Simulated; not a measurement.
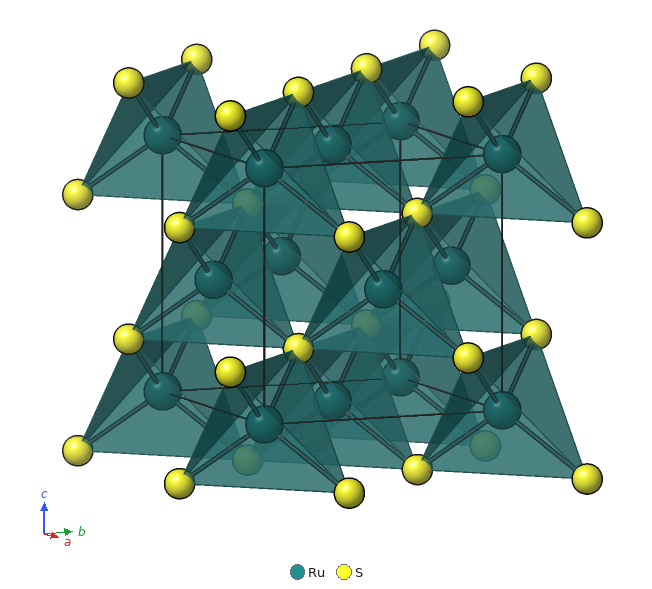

The figure gives a polyhedral picture of the atoms, viewed slightly off an axis. The frame is the conventional unit cell; atoms at its boundary are shown with their periodic copies. A few atoms beyond the faces are included.

RuS, zinc blende (sphalerite type), space group F-43m (No. 216), a = 5.201 Å, b = 5.201 Å, c = 5.201 Å, α = 90.00°, β = 90.00°, γ = 90.00°. The structure comes from a structure type filled with these elements by a generator (whether the compound takes this form wasn't checked). Earlier steps of the study, as a rule a relaxation of our own, may have changed the cell and positions, so they can lie some per cent off the listed ones. An electronic-structure calculation with the program was run on it.

This one geometry was computed with an electronic-structure code (DFT, plane waves, PAW) at five levels of theory: LDA, PBE with spin-orbit coupling, PBE, r2SCAN and PBEsol.

**Which level gives the highest pressure at this volume, and what does that say about its equilibrium volume?**

Highest: PBE with spin-orbit coupling (0.1 GPa) and PBE (0.0 GPa), which points to the largest equilibrium volume. Lowest, with the smallest volume: LDA (-8.7 GPa). Levels within 0.5 GPa of each other can't be told apart.

**How does the band gap change with the level of theory?**

All levels give a metal.

**Collect the results in a table.**

| level | cutoff (eV) | k-mesh of the run's cell | gap (eV) | pressure (GPa) |
| --- | --- | --- | --- | --- |
| LDA | 420 | 10×10×10 | metal | -8.7 |
| PBE with spin-orbit coupling | 420 | 10×10×10 | metal | 0.1 |
| PBE | 420 | 10×10×10 | metal | 0.0 |
| r2SCAN | 500 | 10×10×10 | metal | -2.6 |
| PBEsol | 420 | 10×10×10 | metal | -5.7 |

Gaps are taken on the k-mesh, the band path or extra points of each run.

Wall time of the runs with 2 atoms in the input: LDA single point, 1.3 s; PBEsol single point, 1.4 s; r2SCAN single point, 3.2 s; PBE single point with spin-orbit coupling, 6.7 s; PBE single point, 13 s. They ran on 2 threads of Arm Neoverse V2. Launch command: `dft run input.yaml --threads 2 --pin off --max-ram 2662MiB --backend cpu --events-out ev --progress --plain --runs-dir out`. Each time covers all that its run computed. The hosts were shared with other jobs. The program was a development build.
